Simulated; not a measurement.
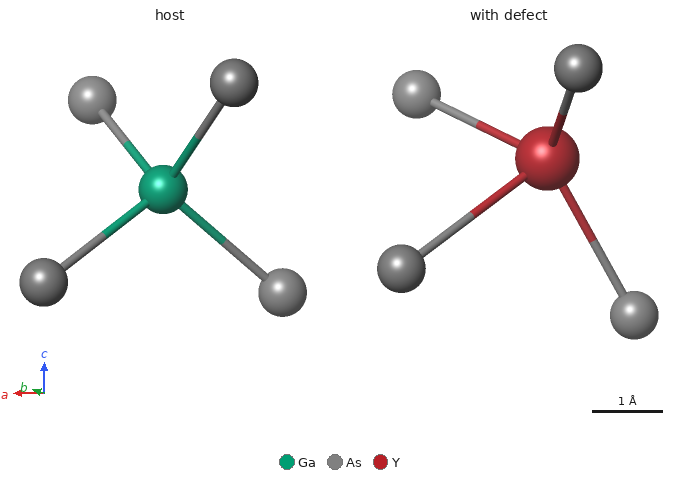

Left: perfect GaAs. Right: the same region with one point defect, after relaxing the atoms in a supercell of 64 sites. The picture is a ball-and-stick view of the atoms within 3.8 Å of one point, seen from a free direction.

The calculation used an electronic-structure code, DFT, PBEsol, PAW, plane waves. (plane-wave cutoff 420 eV; k-point mesh 1 × 1 × 1; mesh shifted by (0.25, 0.25, 0.25); collinear spin) Fermi-Dirac smearing of 0.01 eV. A uniform background neutralises the charged cell. The axes drawn are those of the host's conventional cell.

What kind of defect was made?

Answer. A gallium atom is replaced by yttrium.

The charge state of the cell is +1.

What does the relaxation do around it?

Answer. In the host the Ga atom has 4 As at 2.45 Å; the Y atom ends with 4 As at 2.67 to 2.94 Å. Of the host's atoms, an arsenic atom moves furthest from its site, by 0.42 Å. The Y atom itself moves 0.86 Å from where it was put. The cell's net moment is 0.78 μB.

Limits of the set-up: the cell is charged, on a uniform background, and energies carry no finite-size correction.

Run time: a run of the PBEsol relaxation behind this (64 atoms in its input) needed 23 s of wall time on one NVIDIA GB200 GPU, with 8 threads of Arm Neoverse V2. The machine was shared, and the program was a development build.
